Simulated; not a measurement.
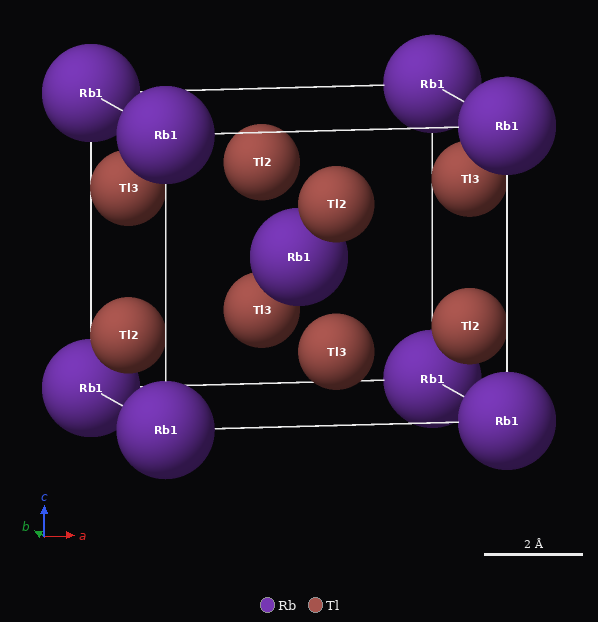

Figure 1. The structure as given in the input (spheres-only view of the cell 2 times as large as that of the calculation, set on its symmetry axes, seen slightly off an axis; atoms are numbered from 1 in the order of the input).

# RbTl₂: single-point calculation

- system: RbTl₂ (3 atoms in the cell)
- method: DFT, PBE, plane waves, PAW, no spin polarisation

The structure was made by swapping elements on the sites of another compound; it need not be a known phase. Some settings of this run were made unusual or wrong on purpose. Figures and captions count atoms from 1; the log counts them from 0 in places.

## The input
```yaml
crystal:
  lattice:
    - [-3.5874541408, 3.5874541408, 3.0523339322]
    - [3.5874541408, -3.5874541408, 3.0523339322]
    - [3.5874541408, 3.5874541408, -3.0523339322]
  atoms:
    - { symbol: Rb, position: [0.0, 0.0, 0.0] }
    - { symbol: Tl, position: [0.75, 0.25, 0.5] }
    - { symbol: Tl, position: [0.25, 0.75, 0.5] }
basis:
  ecutwfc: 420
kpoints:
  mp_grid: { grid: [10, 10, 10] }
hamiltonian:
  xc: pbe
scf:
  occupations: { method: gaussian, width: 0.1 }
  convergence: { dr2_threshold: 1.0e-16 }
  max_iter: 60
output:
  forces: true
  eigenvalues: true
  stress: true
```

Launch command:
```bash
dft run input.yaml --threads 1 --pin off --max-ram 2560MiB --backend cpu --events-out ev --progress --plain --runs-dir out
```

## The program's output
```
Engine: dft, x86_64-unknown-linux-gnu
Pseudopotentials: kind: paw
Pseudopotential: Rb, paw, valence charge 9, recommended cutoff 420 eV (normal), Rb.paw
Pseudopotential: Tl, paw, valence charge 13, recommended cutoff 420 eV (normal), Tl.paw
Functional definition: PBE
  parameter kappa = 0.804
  parameter beta = 0.06672455060314922
  exchange = pbe_x(kappa = kappa, mu = beta*pi^2/3)
  correlation = pbe_c(beta = beta)
Crystal: 3 atoms, lattice volume = 157.132 Å³
Basis set: ecut = 420 eV, 3055 PW (Γ), exchange–correlation on 80×80×80 points (8 copies of the dense FFT grid, shifted against one another)
Bands: 22, of which v1, the nominal top of the filled ones, is band 18 counted from 1 (17 counted from 0)
Symmetry: 16 space group operations
Space group: I4/mmm (ITA 139), of the structure as read, at distance tolerance 5.4e-5 Å
k-points: 102 of 1000
Non-local potential: Rb, projectors of the file, l = 0: 3, l = 1: 2, l = 2: 2
Non-local potential: Tl, projectors of the file, l = 0: 2, l = 1: 2, l = 2: 2, l = 3: 1
PAW form: soft (Blöchl's): semilocal exchange-correlation on the pseudo side does not see the compensation charge
PAW one-centre angular grid: Rb, 110 points (default); XC on 64 Gauss nodes
PAW one-centre angular grid: Tl, 590 points (default); XC on 64 Gauss nodes
Initial density: superposition of atomic densities (neutral atoms: chi_scale 0, normalization atom), corrected by the library's trained network
Initial wavefunctions: pseudopotential atomic-orbital guess
Functional: x = pbe(κ = 0.804, μ = 0.2195149727645171), c = pbe(β = 0.06672455060314922)
SCF iter   1: F=—  HF=-26155.165796 eV  |F-HF|=—  |Δ(HF+E_count)|=         —  Δρ=1.45e-3  dr2=7.67e-3  ethr=1.77e-3  ⟨swp⟩=6.4  Hψ=11565  notcnv=0
preconditioner: auto → LDOS  [metal: Δε(μ)=0.021 eV  Ē_g=12.009 eV  σ=0.100 eV  W_gap=0.12  n_scr=18 (ndim 8)  ℏωp=17.0 eV  f_vac=0.083  D(μ)=2.49/eV (n_scr^D=12)  β→1.0]
SCF iter   2: F=—  HF=-26155.163803 eV  |F-HF|=—  |Δ(HF+E_count)|=   1.99e-3  Δρ=5.51e-4  dr2=6.30e-4  ethr=2.19e-5  ⟨swp⟩=2.1  Hψ=4418  notcnv=0
SCF iter   3: F=—  HF=-26155.164050 eV  |F-HF|=—  |Δ(HF+E_count)|=   2.48e-4  Δρ=3.29e-4  dr2=2.64e-4  ethr=1.80e-6  ⟨swp⟩=2.0  Hψ=3860  notcnv=0
SCF iter   4: F=—  HF=-26155.163984 eV  |F-HF|=—  |Δ(HF+E_count)|=   6.69e-5  Δρ=1.01e-4  dr2=1.66e-5  ethr=7.55e-7  ⟨swp⟩=2.0  Hψ=3809  notcnv=0
SCF iter   5: F=—  HF=-26155.163984 eV  |F-HF|=—  |Δ(HF+E_count)|=   6.82e-7  Δρ=1.80e-5  dr2=5.23e-7  ethr=4.73e-8  ⟨swp⟩=2.0  Hψ=3808  notcnv=0
SCF iter   6: F=—  HF=-26155.163985 eV  |F-HF|=—  |Δ(HF+E_count)|=   9.24e-7  Δρ=3.87e-6  dr2=2.09e-8  ethr=1.49e-9  ⟨swp⟩=2.4  Hψ=3938  notcnv=0
SCF iter   7: F=—  HF=-26155.163985 eV  |F-HF|=—  |Δ(HF+E_count)|=   3.51e-8  Δρ=7.50e-7  dr2=1.09e-9  ethr=5.98e-11  ⟨swp⟩=2.0  Hψ=4047  notcnv=0
SCF iter   8: F=—  HF=-26155.163985 eV  |F-HF|=—  |Δ(HF+E_count)|=  8.84e-10  Δρ=1.68e-7  dr2=7.15e-11  ethr=3.11e-12  ⟨swp⟩=2.1  Hψ=3999  notcnv=0
SCF iter   9: F=—  HF=-26155.163985 eV  |F-HF|=—  |Δ(HF+E_count)|=  2.18e-11  Δρ=3.55e-8  dr2=3.69e-12  ethr=2.04e-13 (applied; sched 1.00e-12)  ⟨swp⟩=2.0  Hψ=3895  notcnv=0  defer=9
SCF iter  10: F=—  HF=-26155.163985 eV  |F-HF|=—  |Δ(HF+E_count)|=  2.18e-11  Δρ=7.26e-9  dr2=1.03e-13  ethr=1.05e-14 (applied; sched 1.00e-12)  ⟨swp⟩=2.5  Hψ=3296  notcnv=0  defer=9
SCF iter  11: F=—  HF=-26155.163985 eV  |F-HF|=—  |Δ(HF+E_count)|=    0.00e0  Δρ=1.04e-9  dr2=2.12e-15  ethr=2.95e-16 (applied; sched 1.00e-12)  ⟨swp⟩=2.2  Hψ=3924  notcnv=0  defer=9
SCF iter  12: F=—  HF=-26155.163985 eV  |F-HF|=—  |Δ(HF+E_count)|=  3.64e-12  Δρ=2.95e-10  dr2=1.51e-16  ethr=6.07e-18 (applied; sched 1.00e-12)  ⟨swp⟩=2.7  Hψ=4081  notcnv=0  defer=9
SCF iter  13: F=-26155.163985 eV  HF=-26155.163985 eV  |F-HF|=1.46e-11  |Δ(HF+E_count)|=    0.00e0  Δρ=1.70e-10  dr2=4.53e-17  ethr=1.00e-12  ⟨swp⟩=2.4  Hψ=4544  notcnv=0
SCF 1 converged in 13 iterations: F = -26155.163985 eV  dr2 = 4.53e-17
  greatest PAW one-centre occupation: 0.974 electrons in one spin orbital (limit 2), on the Rb atom at site 0 (counted from 0), in its partial waves of l = 0
```

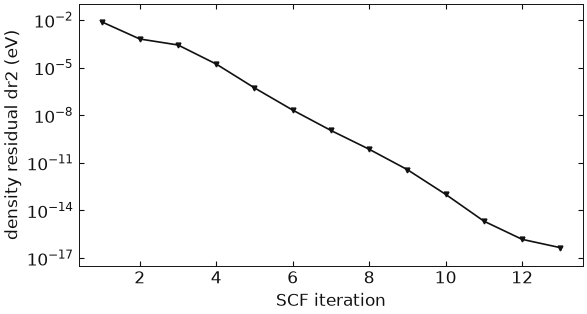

Figure 2. Convergence of the self-consistent field: density residual dr2 against the SCF iteration. The residual falls at every step.

```
SCF converged after 13 iterations
Free energy (F): -26155.163985 eV
Harris-Foulkes:  -26155.163985 eV  (|F-HF|=1.46e-11)
Internal energy: -26155.151565 eV  (E = F + TS)
E sigma→0 (E₀):  -26155.157775 eV
Entropy (-TS):   -0.012420 eV (-4.140 meV/atom)
Fermi energy:    4.331913 eV
--- Per-component energies (eV) ---
  E_band       = -240.067771
  E_kinetic    = 857.213672
  E_local      = -3340.954208  (includes V_loc(G=0)·N_el)
  E_nonlocal   = 807.347422
  E_hartree    = 1218.212384
  E_xc         = -589.969231
  E_vxc        = -418.297646  (∫ρ·V_xc dr)
  E_paw        = -22945.846075  (= ΣΔE_a)
  E_vpaw       = -581.801846  (= ΣTr[D̂ρ^β])
  E_aug_tail   = 0.000066  (compensation charges beyond the density's cutoff)
  E_ewald      = -2161.155595
  E_smearing   = -0.012420  (= −TS)
  E_closure    = 0.000000  (closes the sum)
  Σ components = -26155.163985   (vs F -26155.163985, Δ=0.00e0)
--- Forces (eV/Å), atoms counted from 1 ---
  atom   1  Rb     0.00000000     0.00000000     0.00000000
  atom   2  Tl     0.00000000     0.00000000    -0.00000000
  atom   3  Tl    -0.00000000    -0.00000000     0.00000000
  max |Σ_I F_I| component: 3.47e-18 eV/Å
--- Stress (GPa, compression-positive) ---
       -0.012213      -0.000000      -0.000000
       -0.000000      -0.012213       0.000000
       -0.000000       0.000000      -0.007802
  P = ⅓ Tr σ = -0.0107 GPa (-0.107 kbar)
--- Band table (eV; the first three rows and the last of 102) ---
  k-point 0: bands = ["-23.7263", "-8.1063", "-7.9241", "-7.9241", "-7.8794", "-7.5924", "-7.5924", "-7.4926", "-7.4917", "-7.4003", "-7.3836", "-7.1842", "-7.1842", "-6.9529", "-3.3724", "0.6162", "3.2728", "5.0657", "5.0657", "5.8724", "5.8724", "6.2661"]
  k-point 1: bands = ["-23.7263", "-8.1062", "-7.9230", "-7.9215", "-7.8763", "-7.6063", "-7.6012", "-7.4897", "-7.4781", "-7.4012", "-7.3876", "-7.1842", "-7.1842", "-6.9537", "-3.3425", "0.5918", "3.2635", "4.5649", "5.0545", "5.9048", "6.0132", "6.5997"]
  k-point 2: bands = ["-23.7262", "-8.1059", "-7.9204", "-7.9140", "-7.8680", "-7.6329", "-7.6240", "-7.4831", "-7.4522", "-7.4038", "-7.3983", "-7.1842", "-7.1839", "-6.9559", "-3.2617", "0.5307", "3.2418", "3.8142", "5.0170", "5.9937", "6.4183", "6.9366"]
  k-point 101: bands = ["-23.7258", "-8.1043", "-7.9073", "-7.9073", "-7.8654", "-7.6211", "-7.6211", "-7.5002", "-7.4634", "-7.4237", "-7.4201", "-7.1856", "-7.1856", "-6.9512", "-2.9815", "0.2902", "2.7769", "3.4782", "3.4782", "6.3966", "7.4555", "7.4555"]
```

## Outcome

| quantity | value |
| --- | --- |
| outcome | converged |
| space group (tolerance 0.01 Å) | I4/mmm (139) |
| electrons treated | 35 |
| free energy | −26155.1640 eV |
| Fermi energy | 4.332 eV |
| gap on the k-point mesh | none (metallic) |
| pressure | −0.01 GPa |
| largest force (length of the vector) | under 0.001 eV/Å |
| hardware | 1 thread of Intel Xeon @ 2.90GHz (Ice Lake), 192 GiB of memory available, shared host |
| wall time | 23 s |
| peak memory | 0.59 GiB |

## Notes

The input was spoiled on purpose: an extremely tight threshold (`scf.convergence.dr2_threshold`). The threshold was met all the same, at the cost of more iterations.
